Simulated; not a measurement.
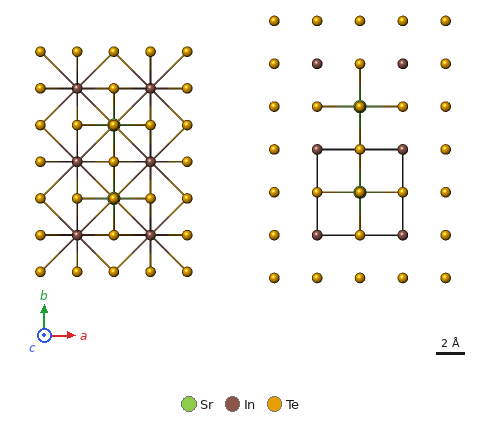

Two geometries of a crystal of SrInTe$_{3}$ (built on the cubic perovskite type) (coarse preliminary run), drawn at one scale. One is the start of a relaxation, the other its converged end. The picture is a ball-and-stick view of the cell of the calculation, repeated 1 × 2 × 1 with one cell outlined, seen along the c axis.

Level of theory: DFT PBE, scalar-relativistic, plane waves, PAW. Settings: plane-wave cutoff 420 eV; k-point mesh 4 × 4 × 4; occupations gaussian; smearing width 0.1 eV; no spin polarisation; cell and atoms relaxed; force threshold 0.04 eV/Å; at most 70 steps.

**Which geometry has the lower energy?**

The right one is the relaxed one. Case: cubic perovskite type (Pm-3m, No. 221). After 5 accepted moves (7 points after the start) the energy has fallen by 799 meV per atom. All forces vanish by symmetry, so only the cell relaxes. The pressure goes from 20.91 to 0.36 GPa. The SCF was repeated twice at an unchanged geometry on a basis and grid sized afresh for the cell, which shifted the energy by 19.9 meV per atom at most. The atoms keep their places relative to the cell (all moves are under 0.005 Å). The volume changes by +59.2 %, with a = b = c 5.282 → 6.168 Å (+16.8 %). Among the contacts that change: In–Te 3.735 → 4.361 Å, Sr–Te 2.641 → 3.084 Å. The space group stays Pm-3m (No. 221). Cost: 37 s on 1 thread of Arm Neoverse V2 (shared host), peak memory 0.5 GiB.
